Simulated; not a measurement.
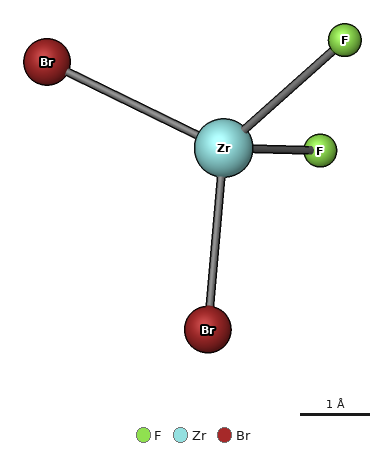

ZrBr2F2 (coarse preliminary run), before the relaxation. Style: ball-and-stick. Shown at a tilt.

The start comes from a force field.

Theory: RKS PBE-D4/def2-SVP.

The input:
```yaml
crystal:
  periodic: [false, false, false]
  atoms:
    - {symbol: F, position_ang: [0.637700, -1.039700, 2.346100]}
    - {symbol: Zr, position_ang: [-0.197800, 0.055500, 0.143500]}
    - {symbol: F, position_ang: [1.363300, -1.369500, -0.920100]}
    - {symbol: Br, position_ang: [-2.423000, -0.611800, -1.257600]}
    - {symbol: Br, position_ang: [0.669800, 2.891900, -0.353300]}
basis:
  gaussian: {orbitals: def2-SVP}
hamiltonian: {xc: pbe, dispersion: d4}
relax: {f_tol: 0.03, max_steps: 200}
```

Command:
```bash
dft run in.yaml --threads 4 --pin off --events-out ev --progress --plain --max-ram 10444MiB
```

### Where does the relaxation end?

Over 6 geometry steps the energy falls by 5.996 eV. The largest force component goes from 3.9 to 0.023 eV/Å. The atom that moves furthest after the best rigid fit is F1 (0.77 Å). Largest moves by element: F 0.77 Å, Br 0.60 Å, Zr 0.35 Å. Near-neighbour distances that change, for instance: F1–Zr2 2.598 → 1.898 Å, Zr2–Br5 3.007 → 2.497 Å, Zr2–F3 2.366 → 1.898 Å, Zr2–Br4 2.713 → 2.498 Å. Among the angles between lasting bonds that change: F1–Zr2–F3 85.1° → 108.8°, F1–Zr2–Br4 126.7° → 109.6°, F3–Zr2–Br4 99.3° → 109.6°.

Step by step:

| step | E − E(0), eV | largest force component, eV/Å |
| --- | --- | --- |
| 0 | 0.0000 | 3.8991 |
| 1 | -3.1314 | 3.8723 |
| 2 | -4.7873 | 2.5363 |
| 3 | -5.6432 | 2.2264 |
| 4 | -5.9697 | 0.3357 |
| 5 | -5.9935 | 0.2684 |
| 6 | -5.9964 | 0.0232 |

The structure at the end:

```xyz
5

F     0.1968   -0.6280    1.8632
Zr    0.0923   -0.1065    0.0413
F     1.3608   -1.1069   -0.9545
Br   -2.2040   -0.5615   -0.8298
Br    0.6041    2.3293   -0.1615
```

After the run, drawn alike:

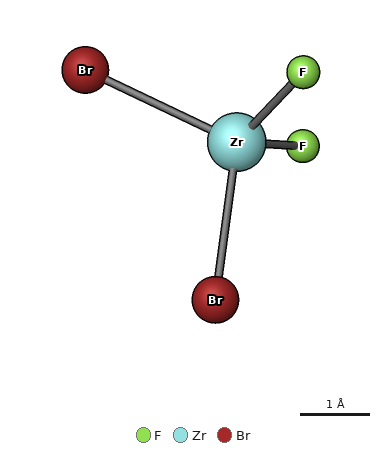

Cost: a run of the calculation behind this (5 atoms in its input) took 48 s (wall time) on 4 threads of Intel Xeon at 2.5 GHz. The host was shared, and the program was a development build.
